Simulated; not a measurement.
# States layer by layer in Pt(221)

The density of states of Pt(221), projected onto the atoms of each layer (PBE-D3(BJ), 22 × 8 k-points in the plane). Symbols along the top name the layers, the dashed line is the Fermi level. The brightest or darkest 1 % of values share one colour.

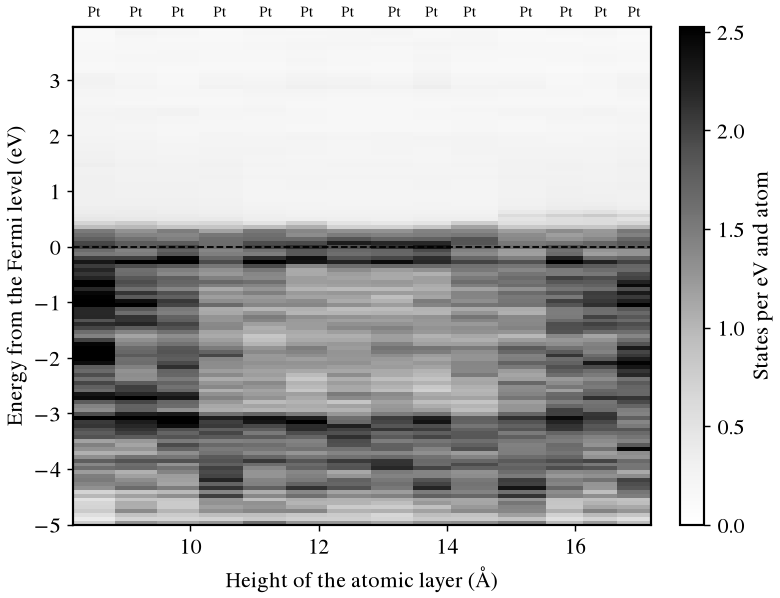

Within 1 eV of the Fermi level the lowest layer holds 1.56 states per eV and atom, the topmost 1.38 and the middle one 1.09. Near the lower face the layers keep the bulk's spacing, near the upper one they are relaxed. Spin–orbit coupling is left out.

Values given without a source come from calculations.

The run (SCF and DOS, PBE-D3(BJ), Pt, 14 atoms, k-mesh 22×8×1, cutoff 420 eV) took 3.1 min on 4 threads of Intel Xeon Platinum 8488C (Sapphire Rapids), shared host.
